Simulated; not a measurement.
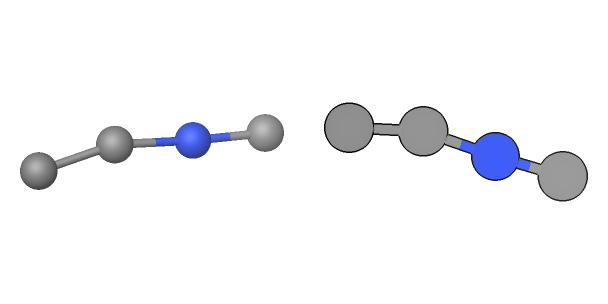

Two views of one molecule. Colours: carbon grey, nitrogen blue.

The species is neutral and a spin doublet.

> Which formula does it have?

C3N, 4 atoms: 3 carbon and 1 nitrogen.

> Count the bonded pairs by element.

2 C–N, 1 C–C. Sticks follow a distance rule.

More results for the same structure follow; atom numbers are the same in all pictures, views and colours differ. The geometry was computed by an optimisation with PBE0-D4/def2-TZVP. No frequency run is at hand to confirm it as a minimum.

Geometry

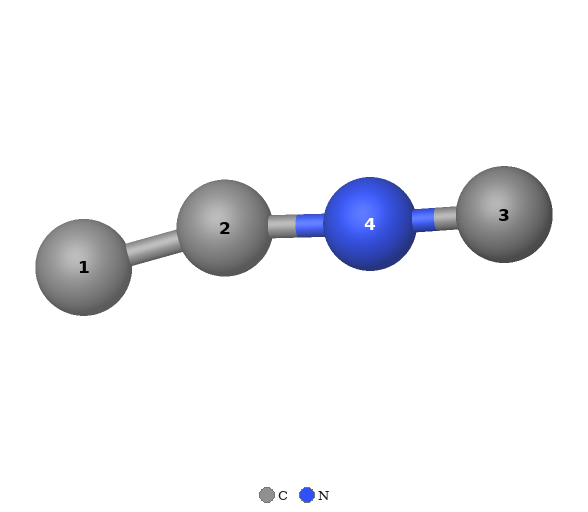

The atoms are numbered. No frequency run is at hand to confirm it as a minimum.

What are the angles C1–C2–N4, C2–N4–C3?

| angle | degrees |
| --- | --- |
| C1–C2–N4 | 163.7 |
| C2–N4–C3 | 177.3 |

Dipole moment

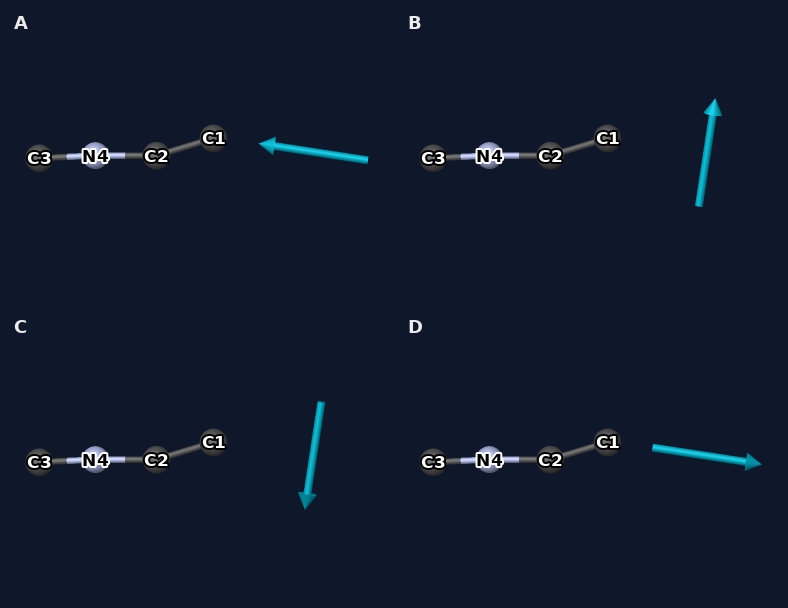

The same molecule four times, each with an arrow. No frequency run is at hand to confirm it as a minimum. Method: UKS PBE0-D4/def2-TZVP.

> Which arrow points along the dipole moment, from the negative to the positive end?

C. The dipole moment is 0.69 D; it points from the side of C1 to the side of C3 (the outermost atoms at the two ends).

Electronic properties

No frequency run is at hand to confirm it as a minimum. Properties computed with UKS PBE0-D4/def2-TZVPP.

> Estimate the HOMO energy (Kohn–Sham orbital).

−8.77 eV.

> Give the ⟨S²⟩ of the determinant at this level.

0.780.

Charges

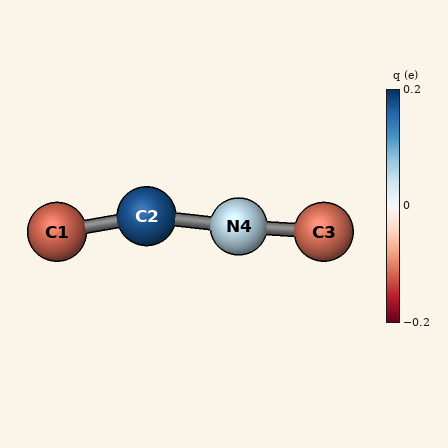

Atoms are coloured by their Mulliken charges. No frequency run is at hand to confirm it as a minimum. Method: UKS PBE0-D4/def2-TZVP.

> Which atom carries the highest charge (most positive or least negative)?

C2 (0.17 e).

> And the lowest?

C1 (−0.12 e).

List the Mulliken charges.

| atom | value (e) |
| --- | --- |
| C1 | −0.12 |
| C2 | 0.17 |
| C3 | −0.11 |
| N4 | 0.05 |

Mulliken values depend strongly on the basis set and can even reverse the polarity of a bond.

Wall-clock times with 4 atoms in the input: PBE0-D4/def2-TZVPP, 10 s; PBE0-D4/def2-TZVP, 71 s. They ran on 2 threads of Arm Neoverse N1. Launch command: `dft run in.yaml --threads 2 --pin off --events-out ev --progress --plain --max-ram 4352MiB`. This isn't a like-for-like benchmark. The hosts were shared, and the program was a development build.
